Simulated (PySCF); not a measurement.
## Electronic structure of NH$_{3}$···N$_{2}$ (SMILES N.N#N) in real space

```yaml
atoms:
  - { symbol: N, position_ang: [0.0370, 0.1754, 0.2521] }
  - { symbol: H, position_ang: [-0.2320, 1.1317, 0.0548] }
  - { symbol: H, position_ang: [-0.5942, -0.4243, -0.2655] }
  - { symbol: H, position_ang: [0.9612, 0.0421, -0.1406] }
  - { symbol: N, position_ang: [-1.4948, -2.9256, -0.3660] }
  - { symbol: N, position_ang: [-1.5777, -3.9675, -0.0595] }
```

Geometry: PBE0-D3(BJ)/def2-TZVPD.

Computed with wB97M-D3(BJ)/def2-TZVPD, SCF density, gas phase in PySCF.

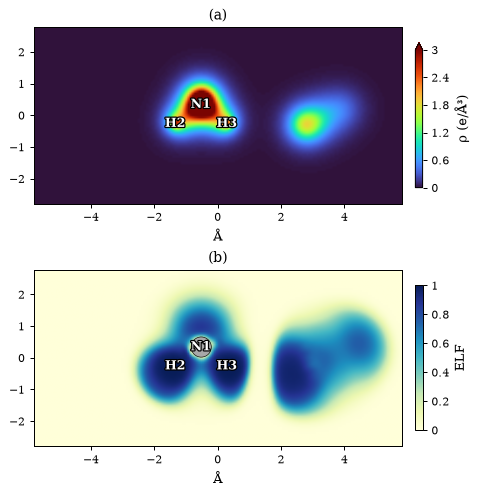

Figure 1. (a) electron density; (b) electron localisation function on the plane of atoms H2, N1 and H3. Grey discs cover the atomic cores in the ELF map.

What do the fields say about this system?

- Atoms in the plane: N and H.
- N–H (1.01 Å): ρ is about 2.9 e/Å³ halfway; the ELF climbs to about 1 towards the hydrogen, as it does in any bond to H (a covalent bond by its length).
- The ELF also peaks beside N5, away from the bonds: lone-pair regions.

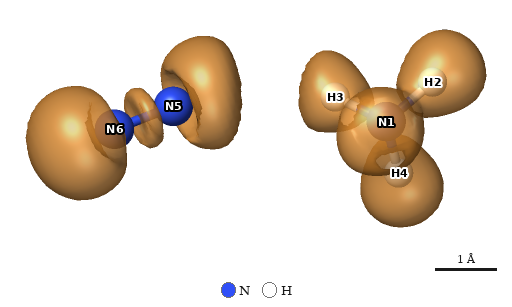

Figure 2. Isosurface of the electron localisation function at 0.8 (orange), seen across its widest extent. Only the valence region is drawn (cores and ρ < 0.01 e/Å³ removed).

Describe the localisation domains.

The surface consists of one region between bonded N–N atoms (shared pairs), two lobes on N, pointing away from the bonds (lone pairs) and one joined region spread over several atoms (H, N), in which their bonds and any lone pairs are merged. Profiles from the grid: N5···H3 (2.66 Å): the ELF dips to about 0 between them; a non-bonded, intermolecular contact. N–N (1.09 Å): the ELF peaks at about 0.90 between the atoms: a multiple bond.

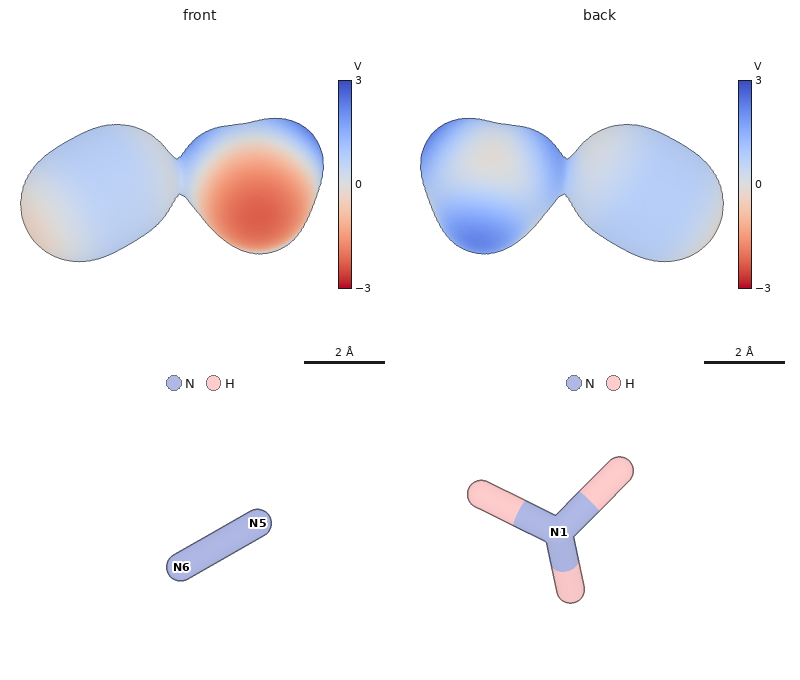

Figure 3. The electrostatic potential painted on the density surface at 0.004 e/bohr³, seen from the front and from behind; red is negative and blue positive. The bare structure is drawn below in the same view.

Which sites attract a positive test charge, and which a negative one?

A positive charge is drawn to the negative regions and a negative charge to the positive ones. The most negative region (about −2.2 V) lies over N1, the most positive (about +2.1 V) over H2 and H4. N1 is a likely acceptor of a hydrogen bond.

What dipole moment does the calculation give?

Its dipole moment is 1.48 D.

The PySCF run behind this (6 atoms in its input) took 22 s of wall time on one thread of Arm Neoverse N1, with a peak memory of 0.65 GiB. The host was shared with other jobs, which can slow a run.
